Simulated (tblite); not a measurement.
Dissociation calculation of CH4AlBrCl (charge −1)

The run: dissociation calculation of CH4AlBrCl, charge −1. Method and program: IPEA1-xTB, U-SCC (tblite 0.8.0).

The geometry comes from this level: GFN2-xTB.

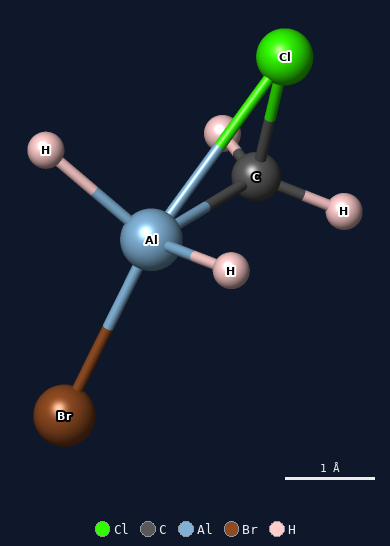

The structure (ball-and-stick view, seen at a tilt). Sticks mark near contacts. Bond lengths as drawn: Al–Br 2.31 Å, Al–C 2.06 Å, Al–Cl 2.58 Å, Al–H 1.59 Å, C–Cl 1.81 Å and C–H 1.10 Å.

**Input file (run.py)**
```python
"""IPEA1-xTB bond snapping energies"""
import json
import numpy as np
from tblite.interface import Calculator
from tblite.interface import symbols_to_numbers

symbols = list(map(str, np.loadtxt("molecule.xyz", skiprows=2, usecols=0, dtype=str, ndmin=1)))
numbers = np.array(symbols_to_numbers(symbols))
positions = np.loadtxt("molecule.xyz", skiprows=2, usecols=(1, 2, 3), ndmin=2) / 0.529177210903

def run(atoms, charge, uhf):
    calc = Calculator("IPEA1-xTB", numbers[atoms], positions[atoms], charge=charge, uhf=uhf)
    calc.set("verbosity", 0)
    calc.add("spin-polarization", 1.0)
    return calc.singlepoint()

sp = run(list(range(len(numbers))), -1, 0)
a, b = [0, 1, 2, 3, 4, 6, 7], [5]  # atoms on either side of the bond
channels = [[-1, 1, 0, 1], [0, 0, -1, 0], [1, 1, -2, 1]]  # charge and unpaired electrons of a, then of b
print(f"whole molecule: E = {sp.get('energy'):.8f} Eh")
print("fragment a:", " ".join(symbols[i] for i in a), "  fragment b:", " ".join(symbols[i] for i in b))
de = []
for qa, na, qb, nb in channels:
    ea, eb = run(a, qa, na).get("energy"), run(b, qb, nb).get("energy")
    de.append(float(ea + eb - sp.get("energy")))
    print(f"a({qa:+d}, {na}) + b({qb:+d}, {nb}): E(a) = {ea:.6f}, E(b) = {eb:.6f} Eh, snapping energy {de[-1] * 27.211386:.3f} eV")
out = {k: np.asarray(sp.get(k)).tolist() for k in ("energy", "gradient", "charges", "dipole", "orbital-energies", "orbital-occupations")}
out.update(symbols=symbols, positions=(positions * 0.529177210903).tolist(), snap=de)
json.dump(out, open("results.json", "w"))
```

**File molecule.xyz**
```
8

Cl     0.605770     0.347320     1.837500
C     -0.041970     1.082100     0.316840
Al    -0.003840    -0.858510    -0.361980
Br    -0.784590    -0.919770    -2.538500
H     -0.951170     1.612820     0.625190
H      0.689780     1.852510     0.043970
H      1.494330    -1.374900    -0.412910
H     -1.008310    -1.741590     0.489900
```

Hardware: 1 thread of Intel Xeon @ 2.50GHz (Skylake/Cascade Lake), 189 GiB of memory available, shared host.

Run as:
```bash
python run.py
```

**The program's output**
```
whole molecule: E = -14.56765904 Eh
fragment a: Cl C Al Br H H H   fragment b: H
a(-1, 1) + b(+0, 1): E(a) = -13.901928, E(b) = -0.422487 Eh, snapping energy 6.619 eV
a(+0, 0) + b(-1, 0): E(a) = -13.588492, E(b) = -0.620929 Eh, snapping energy 9.748 eV
a(+1, 1) + b(-2, 1): E(a) = -13.080090, E(b) = -0.530316 Eh, snapping energy 26.048 eV
```

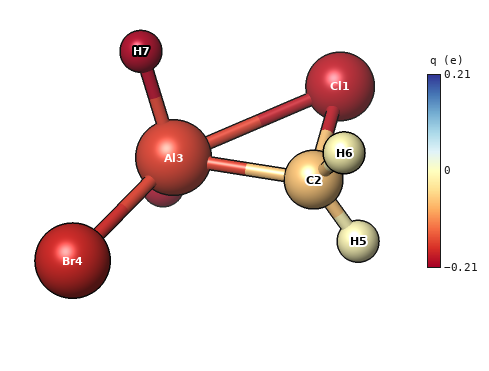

Mulliken charges, as the colour of each atom (ball-and-stick view, seen at a tilt; atoms are numbered from 1 in the order of the input). By element: Cl −0.19, C −0.06, Al −0.16, Br −0.17 and H −0.20 to −0.01 e.

**Summary**

```csv
quantity,value
outcome,converged
total energy,−14.567659 hartree
basis functions,40
largest force,1.330 eV/Å
HOMO,−6.88 eV
LUMO,−1.77 eV
peak memory,0.068 GiB
```

Timing: the tblite run behind this (8 atoms in its input) needed 0.29 s of wall time on one thread of Intel Xeon at 2.5 GHz (Skylake/Cascade Lake). The machine was shared with other jobs, which can slow a run.
